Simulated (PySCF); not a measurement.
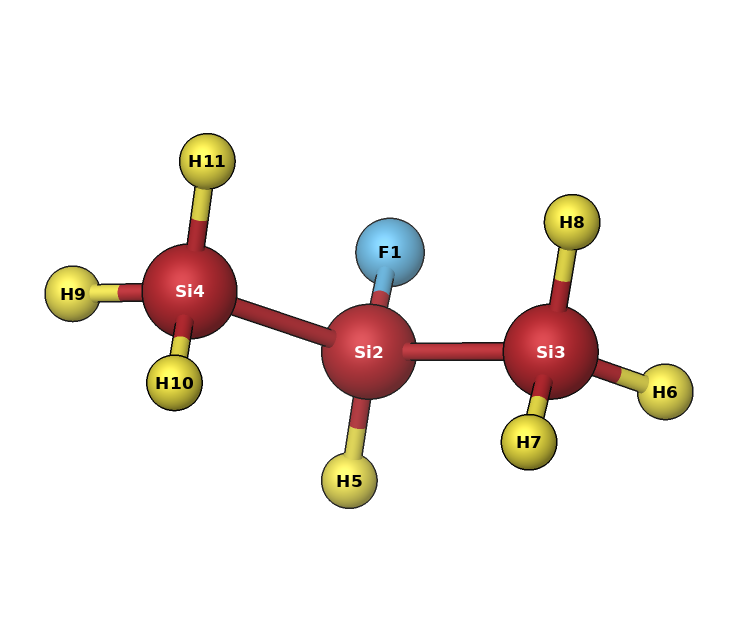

The computed structure is the end point of a PBE0-D3(BJ)/def2-SVP optimisation. No frequency run is at hand to confirm it as a minimum. Properties computed with B3LYP/pcJ-1 indirect spin-spin coupling, non-relativistic, gas phase (PySCF 2.14.0). Isotopes: 19F, 1H, 29Si.

Give the spin–spin coupling constants of these pairs, with the number of bonds between them: Si2/Si4, Si3/H6, Si2/H11, F1/H6, Si3/H9, Si3/H11, Si4/H6.

```
    pair  bonds apart  J (Hz)
Si2, Si4            1    76.0
 Si3, H6            1  −217.8
Si2, H11            2    −6.4
  F1, H6            3    −1.2
 Si3, H9            3   −11.5
Si3, H11            3     1.0
 Si4, H6            3   −11.5
```

Density functionals are unreliable for couplings to fluorine, so those rows may be far off.

The B3LYP/pcJ-1 indirect spin-spin coupling run behind this (11 atoms in its input) needed 48 s (wall time) on one thread (processor not recorded).
